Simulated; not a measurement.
# Run report: CH$_{4}$Cl$_{2}$Si, molecular dynamics (part 3 of 3)

The same run, continued: CH$_{4}$Cl$_{2}$Si; RKS PBE/6-31G*. It belongs to a series of runs on one base structure; here: dynamics from the highest image of the converged band.

Geometry of the input (Å):
```
Si -0.5442  -0.0934  0.4020
H  0.9470  -0.1521  1.2890
Cl 2.2675  0.2635  0.6638
C  -0.9147  1.4849  -0.5727
H  -1.9953  1.5322  -0.8024
H  -0.6421  2.3744  0.0195
H  -0.3658  1.5047  -1.5297
Cl -0.8754  -1.6411  -0.9696
```

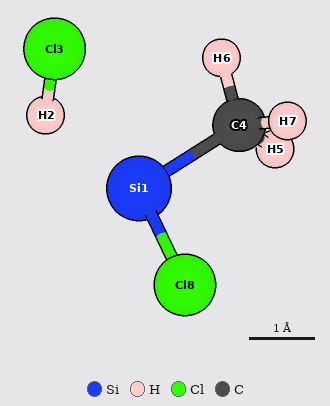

*The geometry at step 117 of the log (ball-and-stick view, seen at a tilt; atoms are numbered from 1 in the order of the input).*

**Trajectory as extended XYZ, continued**
```
8
Properties=species:S:1:pos:R:3:forces:R:3 step=25 time_fs=12.5 energy=-34007.95156 temperature=77.4
Si   -0.5585   -0.0904    0.3996   -0.0823  -0.4071   0.0152
H     0.9357   -0.1146    1.2578    0.0682  -0.0443   0.0568
Cl    2.2831    0.2694    0.6692   -0.0089   0.0228  -0.0038
C    -0.9192    1.4657   -0.5682    0.0848   0.3011  -0.1710
H    -1.9949    1.6276   -0.7553   -0.0301  -0.0517   0.1069
H    -0.5152    2.3108    0.0101   -0.0774   0.1845  -0.0055
H    -0.4170    1.4431   -1.5483    0.0491  -0.0088  -0.0721
Cl   -0.8800   -1.6430   -0.9743   -0.0033   0.0035   0.0735
8
Properties=species:S:1:pos:R:3:forces:R:3 step=33 time_fs=16.5 energy=-34007.92245 temperature=40.1
Si   -0.5642   -0.0936    0.3991    0.0162  -0.3082   0.0463
H     0.9510   -0.1179    1.2750    0.0628  -0.0127  -0.0608
Cl    2.2883    0.2715    0.6708   -0.0949  -0.0053   0.0504
C    -0.9189    1.4771   -0.5698    0.1137  -0.3552  -0.2302
H    -2.0050    1.5901   -0.7548    0.1081   0.2598   0.3145
H    -0.4574    2.2832    0.0241   -0.3364   0.3204  -0.2359
H    -0.4561    1.4048   -1.5703    0.1496   0.1394   0.0793
Cl   -0.8815   -1.6435   -0.9752   -0.0191  -0.0381   0.0364
8
Properties=species:S:1:pos:R:3:forces:R:3 step=42 time_fs=21.0 energy=-34007.93680 temperature=58.5
Si   -0.5705   -0.0990    0.3989    0.0989  -0.0928   0.1571
H     0.9798   -0.1239    1.2832    0.0668   0.0143  -0.1339
Cl    2.2936    0.2739    0.6728   -0.1271  -0.0292   0.0905
C    -0.9162    1.4849   -0.5748    0.2946  -0.5088  -0.0045
H    -2.0045    1.5924   -0.7032   -0.0814   0.2878   0.1251
H    -0.4502    2.3055   -0.0013   -0.2800   0.1814  -0.2451
H    -0.4756    1.3868   -1.5825    0.0661   0.2109   0.0476
Cl   -0.8832   -1.6442   -0.9760   -0.0379  -0.0635  -0.0368
8
Properties=species:S:1:pos:R:3:forces:R:3 step=50 time_fs=25.0 energy=-34007.96129 temperature=90.0
Si   -0.5756   -0.1045    0.3996    0.0755   0.1234   0.2459
H     1.0161   -0.1274    1.2705    0.0494   0.0103  -0.0829
Cl    2.2979    0.2759    0.6750   -0.0258  -0.0195   0.0709
C    -0.9108    1.4854   -0.5794   -0.2024  -0.1913   0.1694
H    -2.0095    1.6370   -0.6369    0.1438  -0.0357  -0.1740
H    -0.4861    2.3563   -0.0602    0.1012   0.0582   0.0624
H    -0.4825    1.4029   -1.5876   -0.0897   0.1181  -0.1787
Cl   -0.8849   -1.6451   -0.9769   -0.0519  -0.0635  -0.1131
8
Properties=species:S:1:pos:R:3:forces:R:3 step=58 time_fs=29.0 energy=-34007.93315 temperature=53.9
Si   -0.5803   -0.1093    0.4017   -0.0123   0.2911   0.2415
H     1.0587   -0.1298    1.2463   -0.0565  -0.0329   0.0640
Cl    2.3021    0.2778    0.6774    0.2218   0.0359  -0.0154
C    -0.9070    1.4840   -0.5823   -0.0293   0.4820  -0.0091
H    -1.9991    1.6773   -0.5953   -0.0372  -0.2777  -0.3172
H    -0.5103    2.4097   -0.1134    0.2458  -0.4000   0.1520
H    -0.5040    1.4364   -1.6125   -0.2691  -0.0378   0.0577
Cl   -0.8868   -1.6463   -0.9783   -0.0630  -0.0606  -0.1736
8
Properties=species:S:1:pos:R:3:forces:R:3 step=67 time_fs=33.5 energy=-34007.93512 temperature=56.3
Si   -0.5857   -0.1128    0.4054   -0.0794   0.3886   0.0789
H     1.0949   -0.1389    1.2315   -0.1775  -0.0702   0.1756
Cl    2.3079    0.2801    0.6801    0.4247   0.0883  -0.0908
C    -0.9037    1.4885   -0.5857   -0.2463   0.2077  -0.1916
H    -1.9950    1.6765   -0.6002   -0.1348  -0.2045  -0.0799
H    -0.4929    2.4090   -0.1421    0.2816  -0.1553   0.3236
H    -0.5695    1.4658   -1.6360    0.0022  -0.2018  -0.0388
Cl   -0.8894   -1.6480   -0.9807   -0.0706  -0.0527  -0.1769
8
Properties=species:S:1:pos:R:3:forces:R:3 step=75 time_fs=37.5 energy=-34007.94678 temperature=71.3
Si   -0.5909   -0.1136    0.4093   -0.0327   0.3836  -0.1356
H     1.1021   -0.1567    1.2434   -0.0497   0.0120   0.0631
Cl    2.3150    0.2826    0.6821    0.2304   0.0155  -0.0024
C    -0.9039    1.4955   -0.5912   -0.4421  -0.2275  -0.1798
H    -2.0084    1.6444   -0.6181    0.1338   0.0770   0.2381
H    -0.4368    2.3774   -0.1217   -0.0545  -0.0623   0.0856
H    -0.6295    1.4624   -1.6590    0.2837  -0.1629   0.0440
Cl   -0.8919   -1.6497   -0.9837   -0.0690  -0.0354  -0.1131
8
Properties=species:S:1:pos:R:3:forces:R:3 step=83 time_fs=41.5 energy=-34007.93081 temperature=50.8
Si   -0.5963   -0.1124    0.4124    0.0458   0.2899  -0.2827
H     1.1020   -0.1724    1.2644    0.1158   0.1185  -0.1037
Cl    2.3230    0.2851    0.6842   -0.0439  -0.0852   0.1205
C    -0.9089    1.4996   -0.5988   -0.0096  -0.6231   0.0159
H    -2.0085    1.6239   -0.6034   -0.0411   0.3348   0.2728
H    -0.3883    2.3355   -0.0893   -0.3182  -0.0209  -0.2234
H    -0.6494    1.4356   -1.6733    0.3073  -0.0107   0.2292
Cl   -0.8948   -1.6515   -0.9871   -0.0561  -0.0034  -0.0286
8
Properties=species:S:1:pos:R:3:forces:R:3 step=92 time_fs=46.0 energy=-34007.94594 temperature=70.3
Si   -0.6021   -0.1093    0.4141    0.0041   0.1205  -0.2848
H     1.1211   -0.1696    1.2708    0.1167   0.1212  -0.1200
Cl    2.3319    0.2875    0.6870   -0.0541  -0.0874   0.1272
C    -0.9158    1.4944   -0.6065   -0.1766  -0.8908   0.4984
H    -2.0109    1.6567   -0.5440    0.0832   0.2281  -0.0810
H    -0.3805    2.2946   -0.0848   -0.0052   0.3665  -0.0723
H    -0.6200    1.4032   -1.6587    0.0660   0.0921  -0.1039
Cl   -0.8982   -1.6536   -0.9912   -0.0341   0.0498   0.0363
8
Properties=species:S:1:pos:R:3:forces:R:3 step=100 time_fs=50.0 energy=-34007.94957 temperature=75.0
Si   -0.6073   -0.1057    0.4140   -0.1206  -0.0521  -0.1645
H     1.1546   -0.1488    1.2591   -0.0923   0.0047   0.0448
Cl    2.3396    0.2893    0.6901    0.2510   0.0263  -0.0077
C    -0.9233    1.4790   -0.6072    0.1814  -0.0624   0.6052
H    -2.0027    1.7218   -0.5017    0.1039  -0.0622  -0.3922
H    -0.3820    2.3033   -0.0985   -0.0054  -0.0734  -0.1644
H    -0.5837    1.3884   -1.6530   -0.2992   0.1203   0.0206
Cl   -0.9015   -1.6553   -0.9946   -0.0188   0.0988   0.0583
8
Properties=species:S:1:pos:R:3:forces:R:3 step=108 time_fs=54.0 energy=-34007.94407 temperature=67.9
Si   -0.6130   -0.1025    0.4130   -0.1766  -0.2662  -0.0224
H     1.1744   -0.1268    1.2535   -0.2498  -0.0731   0.1442
Cl    2.3484    0.2912    0.6932    0.4542   0.1024  -0.0963
C    -0.9288    1.4623   -0.6006    0.3439   0.5150   0.2194
H    -1.9836    1.7792   -0.5144   -0.1768  -0.2400  -0.3216
H    -0.3817    2.3067   -0.1326    0.1319  -0.1668   0.0293
H    -0.5882    1.3897   -1.6474   -0.3143  -0.0133  -0.0353
Cl   -0.9049   -1.6565   -0.9978   -0.0125   0.1420   0.0828
8
Properties=species:S:1:pos:R:3:forces:R:3 step=117 time_fs=58.5 energy=-34007.95149 temperature=77.4
Si   -0.6206   -0.1006    0.4117   -0.0915  -0.4878   0.0658
H     1.1587   -0.1120    1.2679    0.0082   0.0324  -0.0619
Cl    2.3604    0.2937    0.6963    0.1046  -0.0078   0.0698
C    -0.9311    1.4512   -0.5904   -0.1855   0.7290  -0.4264
H    -1.9854    1.8004   -0.5802   -0.0004  -0.2911   0.1200
H    -0.3570    2.2878   -0.1633    0.1433   0.0565   0.2112
H    -0.6435    1.3865   -1.6505    0.0377  -0.2005  -0.1117
Cl   -0.9087   -1.6571   -1.0009   -0.0164   0.1693   0.1332
8
Properties=species:S:1:pos:R:3:forces:R:3 step=125 time_fs=62.5 energy=-34007.93683 temperature=58.6
Si   -0.6279   -0.1017    0.4110   -0.0040  -0.5274   0.0783
H     1.1430   -0.0952    1.2732    0.1767   0.0797  -0.1925
Cl    2.3716    0.2960    0.6993   -0.1386  -0.0688   0.1764
C    -0.9344    1.4508   -0.5866    0.0293   0.6414  -0.8183
H    -1.9924    1.7761   -0.6231   -0.0365  -0.0441   0.4378
H    -0.3174    2.2734   -0.1628   -0.2586  -0.0994  -0.0485
H    -0.6900    1.3551   -1.6655    0.2597  -0.1408   0.2138
Cl   -0.9122   -1.6569   -1.0031   -0.0281   0.1595   0.1531
8
Properties=species:S:1:pos:R:3:forces:R:3 step=133 time_fs=66.5 energy=-34007.95192 temperature=78.0
Si   -0.6353   -0.1056    0.4106   -0.0064  -0.3842   0.0766
H     1.1509   -0.0679    1.2520    0.0832  -0.0014  -0.0870
Cl    2.3824    0.2980    0.7030   -0.0127  -0.0090   0.1050
C    -0.9379    1.4578   -0.5925   -0.1230  -0.1958  -0.4853
H    -2.0046    1.7442   -0.6044   -0.0349   0.1502   0.3431
H    -0.3092    2.2522   -0.1651   -0.1370   0.2638  -0.0291
H    -0.6993    1.3037   -1.6571    0.2741   0.0519  -0.0414
Cl   -0.9158   -1.6560   -1.0046   -0.0433   0.1246   0.1182
8
Properties=species:S:1:pos:R:3:forces:R:3 step=142 time_fs=71.0 energy=-34007.95865 temperature=86.6
Si   -0.6436   -0.1124    0.4107   -0.0173  -0.1172   0.0924
H     1.1707   -0.0389    1.2154   -0.1708  -0.1280   0.1286
Cl    2.3946    0.3003    0.7077    0.3194   0.0976  -0.0506
C    -0.9436    1.4632   -0.6060   -0.0340  -0.4290   0.1165
H    -2.0185    1.7315   -0.5289    0.1719   0.0871  -0.1448
H    -0.3260    2.2692   -0.1746   -0.1000   0.1076  -0.1015
H    -0.6673    1.2579   -1.6526   -0.1116   0.3094  -0.0859
Cl   -0.9201   -1.6543   -1.0058   -0.0576   0.0725   0.0451
8
Properties=species:S:1:pos:R:3:forces:R:3 step=150 time_fs=75.0 energy=-34007.94415 temperature=68.0
Si   -0.6511   -0.1192    0.4113    0.0671   0.1228   0.0387
H     1.1668   -0.0315    1.1995   -0.0639  -0.1082   0.1011
Cl    2.4067    0.3027    0.7117    0.1888   0.0635  -0.0080
C    -0.9488    1.4625   -0.6170    0.3819  -0.2553   0.4123
H    -2.0109    1.7352   -0.4799   -0.0970   0.0162  -0.4284
H    -0.3558    2.3025   -0.1975   -0.0397  -0.1932  -0.0990
H    -0.6530    1.2631   -1.6622   -0.3726   0.3261  -0.0225
Cl   -0.9242   -1.6525   -1.0065   -0.0646   0.0280   0.0058
8
Properties=species:S:1:pos:R:3:forces:R:3 step=158 time_fs=79.0 energy=-34007.96151 temperature=90.4
Si   -0.6582   -0.1254    0.4121    0.1628   0.2971  -0.0977
H     1.1554   -0.0397    1.1977    0.2098  -0.0151  -0.0356
Cl    2.4196    0.3053    0.7157   -0.1592  -0.0351   0.1177
C    -0.9503    1.4583   -0.6230   -0.0951  -0.2356   0.3323
H    -2.0135    1.7407   -0.4914   -0.0878  -0.0873  -0.3184
H    -0.3874    2.3151   -0.2311    0.2629   0.0457   0.1857
H    -0.6900    1.3142   -1.6795   -0.2212   0.0513  -0.1755
Cl   -0.9285   -1.6506   -1.0073   -0.0722  -0.0211  -0.0085
8
Properties=species:S:1:pos:R:3:forces:R:3 step=167 time_fs=83.5 energy=-34007.96227 temperature=91.3
Si   -0.6651   -0.1304    0.4123    0.1479   0.3770  -0.2338
H     1.1775   -0.0522    1.1908    0.2053   0.0161  -0.0327
Cl    2.4333    0.3082    0.7207   -0.1509  -0.0483   0.1167
C    -0.9532    1.4510   -0.6258   -0.2877   0.3164  -0.3055
H    -2.0288    1.7323   -0.5549    0.0679  -0.0779   0.1613
H    -0.3869    2.3256   -0.2416   -0.0425  -0.2559   0.0973
H    -0.7678    1.3798   -1.7179    0.1480  -0.2279   0.2418
Cl   -0.9338   -1.6485   -1.0082   -0.0879  -0.0995  -0.0451
8
Properties=species:S:1:pos:R:3:forces:R:3 step=175 time_fs=87.5 energy=-34007.93862 temperature=60.9
Si   -0.6705   -0.1326    0.4112    0.0589   0.3927  -0.2781
H     1.2264   -0.0623    1.1813   -0.1442  -0.0741   0.1331
Cl    2.4450    0.3105    0.7257    0.2623   0.0631  -0.0338
C    -0.9596    1.4476   -0.6313   -0.3886   0.1163  -0.2994
H    -2.0361    1.7134   -0.5901   -0.0720   0.0490   0.4498
H    -0.3863    2.3038   -0.2324   -0.0711  -0.0440   0.0869
H    -0.8152    1.4042   -1.7250    0.4550  -0.3326   0.0397
Cl   -0.9389   -1.6472   -1.0092   -0.1002  -0.1705  -0.0983
8
Properties=species:S:1:pos:R:3:forces:R:3 step=183 time_fs=91.5 energy=-34007.96672 temperature=97.0
Si   -0.6755   -0.1328    0.4085    0.0559   0.3655  -0.2424
H     1.2569   -0.0828    1.1902   -0.2109  -0.0781   0.1445
Cl    2.4577    0.3131    0.7306    0.3131   0.0763  -0.0560
C    -0.9710    1.4455   -0.6404   -0.4373  -0.2255   0.0583
H    -2.0503    1.7004   -0.5631    0.0421   0.0682   0.2337
H    -0.3947    2.2759   -0.2101    0.0248   0.1872   0.0375
H    -0.7990    1.3811   -1.7244    0.3101  -0.1833  -0.0499
Cl   -0.9445   -1.6465   -1.0106   -0.0977  -0.2104  -0.1256
8
Properties=species:S:1:pos:R:3:forces:R:3 step=192 time_fs=96.0 energy=-34007.96989 temperature=101.2
Si   -0.6806   -0.1306    0.4041    0.1617   0.2704  -0.1109
H     1.2629   -0.1157    1.2210    0.1990   0.1120  -0.1021
Cl    2.4732    0.3162    0.7360   -0.2026  -0.1084   0.1450
C    -0.9893    1.4406   -0.6495    0.2042  -0.0952   0.4810
H    -2.0595    1.6973   -0.4979    0.0466   0.0345  -0.3057
H    -0.4057    2.2664   -0.1846   -0.1045  -0.1213  -0.2331
H    -0.7332    1.3257   -1.7222   -0.2202   0.1185   0.2462
Cl   -0.9512   -1.6469   -1.0129   -0.0842  -0.2105  -0.1203
8
Properties=species:S:1:pos:R:3:forces:R:3 step=200 time_fs=100.0 energy=-34007.94776 temperature=72.7
Si   -0.6843   -0.1270    0.3994    0.1661   0.1203   0.0615
H     1.2926   -0.1302    1.2362    0.1755   0.1243  -0.1175
Cl    2.4863    0.3186    0.7413   -0.1912  -0.1126   0.1448
C    -1.0038    1.4343   -0.6512    0.2548  -0.3128   0.8257
H    -2.0625    1.7005   -0.4824   -0.1512   0.0169  -0.4913
H    -0.4257    2.2491   -0.1917    0.1625   0.1821  -0.0324
H    -0.7020    1.2908   -1.6936   -0.3384   0.1683  -0.2688
Cl   -0.9576   -1.6482   -1.0154   -0.0780  -0.1865  -0.1218
```

**Key numbers**

- outcome: finished
- mean temperature over the second half: 80 K
- trajectory: 200 steps, 100 fs
- ensemble: nve
- temperature in the input: 100.0 K
- time step: 0.5 fs
- potential energy (last step): −34007.9478 eV
- mean-field energy (last step): −34007.9478 eV
- largest force (length of the vector) (last step): 0.919 eV/Å
- hardware: 1 thread of Arm Neoverse V1, 24 GiB of memory available, shared host
- wall time: 8.6 min
- peak memory: 0.11 GiB

**Notes**

So short a trajectory is not equilibrated.
